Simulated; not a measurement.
**C: density, localisation and related maps**

C, 72 atoms, a = 7.38 Å, b = 7.38 Å, c = 26.06 Å, α = 90.00°, β = 90.00°, γ = 60.00°.

Method: DFT LDA, scalar-relativistic, plane waves, PAW.

The density is the valence pseudo-density of a PAW calculation; it isn't the true density close to the nuclei.

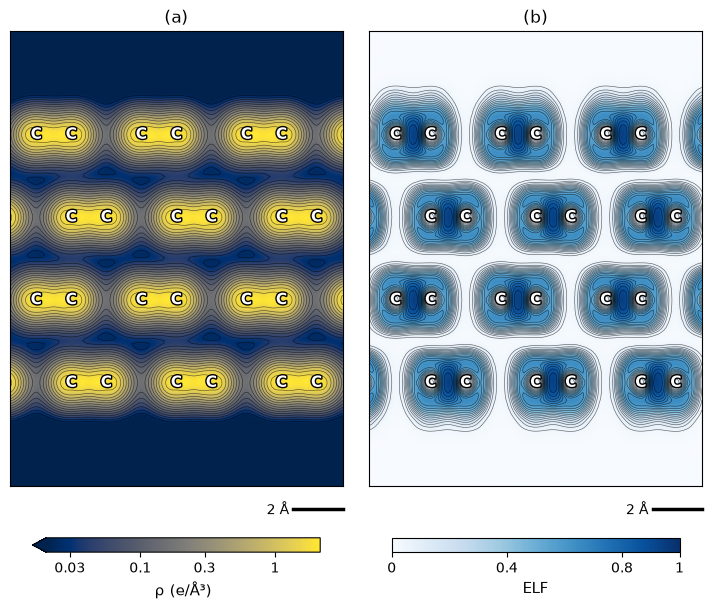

Figure 1. (a) valence pseudo-density; (b) electron localisation function on the (11̄0) plane of the calculation cell, a cut from vacuum to vacuum.

**What does the map show?**

The plane passes through C nuclei. C–C (1.42 Å): ρ at the midpoint is about 2 e/Å³; the ELF peaks at about 0.95 between the atoms: a covalent bond. The density dies away to nearly zero in the vacuum.

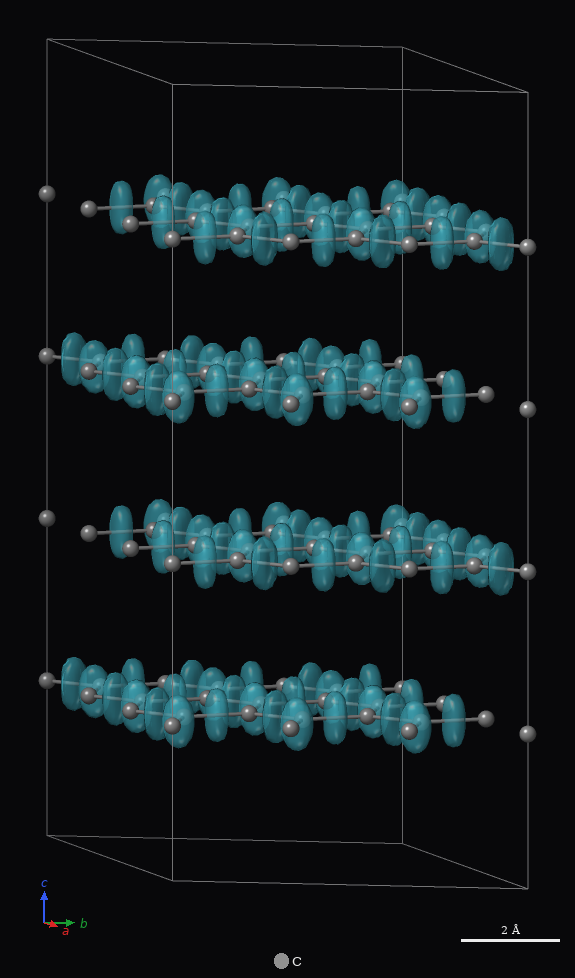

Figure 2. Isosurface of the ELF at 0.85 (cyan), seen slightly off an axis. Only the valence region is drawn (cores and ρ < 0.01 e/Å³ removed). Sticks mark near contacts.

**Where are the electrons localised?**

The ELF exceeds this value in 108 regions between bonded C–C atoms (shared pairs), counted in one cell of 72 atoms. Counts are for one cell; the picture repeats the cell along the surface.

Run time: the LDA single point behind this (72 atoms in its input) took 17 min (wall time) on 8 threads of Intel Xeon at 2.7 GHz, with a peak memory of 10 GiB. The command was `dft run input.yaml --threads 8 --pin off --max-ram 20480MiB --backend cpu --events-out ev --progress --plain --runs-dir out`. The host was shared, so the time is rough. The program was a development build.
